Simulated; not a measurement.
**Errors in the atomisation enthalpy at 298 K**

8 molecules without hydrogen; the atomisation enthalpy at 298 K in kJ/mol, computed less measured. Shapes, held fixed at every level: PBE0-D4/def2-TZVP. Flexible molecules stand in one conformer, not always the lowest. Thermal terms are harmonic and unscaled (PBE0-D4/def2-TZVP); the spin-orbit lowering of the free atoms is taken from their spectra. Programs: an electronic-structure code. Measured values: Active Thermochemical Tables, NIST-JANAF tables.

Levels: A = HF/def2-TZVPP; B = CCSD(T)/def2-SVP; C = CCSD(T)/def2-TZVPP.

```json
{"molecule": "IBr (iodine monobromide)", "from tabulated heats": "178", "A": "-155", "B": "-65", "C": "-31"}
{"molecule": "CO (SMILES [C-]#[O+])", "from tabulated heats": "1077", "A": "-357", "B": "-43", "C": "-34"}
{"molecule": "I2 (iodine)", "from tabulated heats": "151", "A": "-153", "B": "-72", "C": "-36"}
{"molecule": "BOF (fluoro(oxo)borane)", "from tabulated heats": "1501", "A": "-454", "B": "-88", "C": "-73"}
{"molecule": "B(BO)O (diboron dioxide)", "from tabulated heats": "2095", "A": "-632", "B": "-69", "C": "-74"}
{"molecule": "SO2F2 (sulfuryl fluoride)", "from tabulated heats": "1693", "A": "-883", "B": "-410", "C": "-106"}
{"molecule": "B(BCl2)Cl2", "from tabulated heats": "2115", "A": "-520", "B": "-110", "C": "-85"}
{"molecule": "S8 (SMILES S1SSSSSSS1)", "from tabulated heats": "2115", "A": "-1228", "B": "-544", "C": "-196"}
```

Problem. Sum up the errors.

Solution. 
```tsv
level	kind	mean error	mean absolute error	worst case
HF/def2-TZVPP	Hartree–Fock	-547.8	547.8	S8
CCSD(T)/def2-SVP	coupled cluster or CI	-175.1	175.1	S8
CCSD(T)/def2-TZVPP	coupled cluster or CI	-79.4	79.4	S8
```

On this set CCSD(T)/def2-TZVPP has the smallest mean absolute error and HF/def2-TZVPP the largest. HF/def2-TZVPP is too low in 8 of 8; CCSD(T)/def2-SVP is too low in 8 of 8; CCSD(T)/def2-TZVPP is too low in 8 of 8. The heats of SO2F2 (sulfuryl fluoride) come from older tables and can be uncertain by 10 kJ/mol or more. The molecules' own spin-orbit lowering is left out, so errors for iodides read a little too negative. Heats of the atoms come from ATcT where it has them, that of boron, 570 kJ/mol, from recent work. The levels differ in basis as well as in method. The tabulated values of BOF, B(BO)O, B(BCl2)Cl2 are in doubt (older tables, estimates, or at odds with other calculations) and kept here. Over the 5 molecules whose values aren't doubted the mean absolute errors are A 555.2; B 226.8; C 80.6. For HF/def2-TZVPP and CCSD(T)/def2-TZVPP the error tends to grow with the atomisation enthalpy. Where a negative error exceeds the measured value, the molecule comes out unbound. Hartree–Fock lacks correlation and underbinds. Correlated wave functions converge slowly with the basis. T1 is large for B(BO)O (0.022), so single-reference values are less sure there. For atoms past krypton def2 sets carry core potentials with scalar relativity. Relativity is left out for Br. Outer-core shells of Br, I are correlated, in sets that cover them unevenly. The set is small.

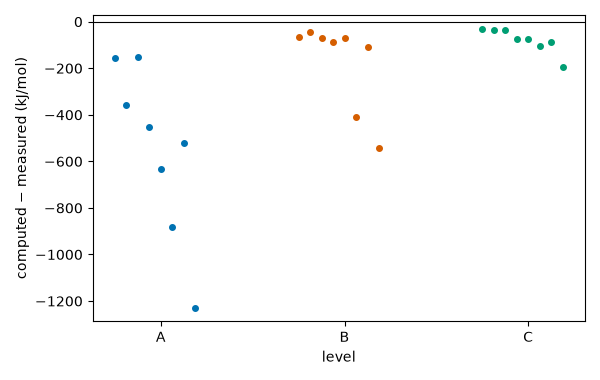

Errors of each level, one point a molecule.

Wall-clock times with 2 to 8 atoms in the input: CCSD(T)/def2-SVP single point (8 runs), 0.15 to 6 s each on 2 to 4 threads, plus one NVIDIA H100 GPU for one of the runs; CCSD(T)/def2-TZVPP single point (8 runs), 0.35 to 44 s each on 2 to 4 threads, plus one NVIDIA H100 GPU for one of the runs; PBE0-D4/def2-TZVP vibrational analysis (8 runs), 2.5 to 63 s each on 2 to 4 threads, plus one NVIDIA H100 GPU for one of the runs. They ran on 2 to 4 threads of various AMD EPYC and Arm Neoverse processors (where recorded), plus one NVIDIA H100 GPU for 3 of the runs. Launch command of the longest: `dft run in.yaml --threads 4 --pin off --events-out ev --progress --plain --max-ram 10444MiB`. The times give a sense of scale, and aren't a controlled comparison. Some hosts and some GPUs were shared, so the times are rough. The program was a development build.
